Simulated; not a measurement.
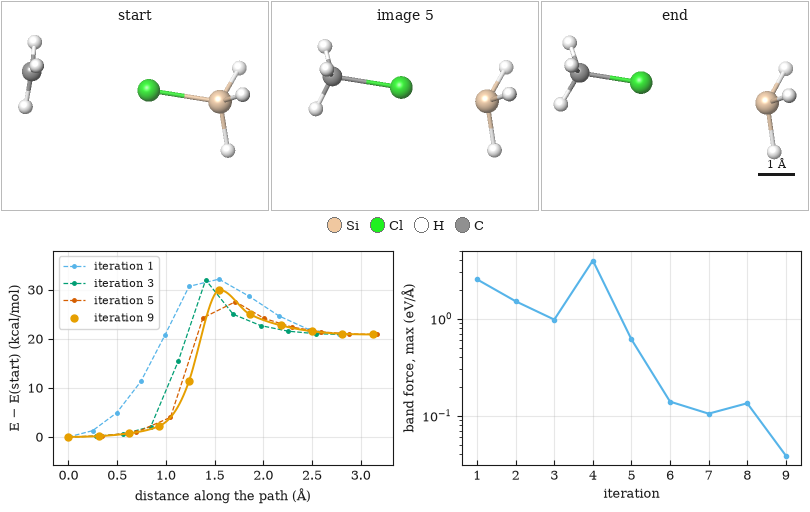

NEB run on CH$_{6}$ClSi (multiplicity 2), made up at the start of SiH3Cl and CH₃. Images are numbered from 0 (start) to 10 (end). The plot follows the band through its iterations. The picture is a ball-and-stick view, seen from a free direction.

All numbers below come from UKS CAM-B3LYP-D4/def2-SVP. Run with 9 movable images; climbing image; force threshold 0.05 eV/Å; iteration limit 60; starting path through a guess of the saddle point.

How did the profile develop, and is the result final?

The result is final at these settings. The band converged in 9 iterations. The largest component of the band force went from 2.5 to 0.039 eV/Å. The climbing image converged on the top of the path. Its vibrational analysis gives one imaginary mode (473i cm⁻¹), as a transition state must have. The first iteration put the highest image at 32.2 kcal/mol. Forward barrier 29.9 kcal/mol, backward barrier 9.0 kcal/mol, with image 5 at the top; the reaction energy is +20.9 kcal/mol.

Limits of the set-up: the start holds two separate molecules, 3.4 Å apart at their closest, whose relative position is a soft coordinate.

Wall times: CAM-B3LYP-D4/def2-SVP vibrational analysis, 80 s; CAM-B3LYP-D4/def2-SVP path search (9 atoms), 3.4 min. They ran on 4 threads of Intel Xeon Platinum 8259CL (Skylake/Cascade Lake). The times give a sense of scale, and aren't a controlled comparison. The hosts were shared, so the times are rough. The program was a development build.
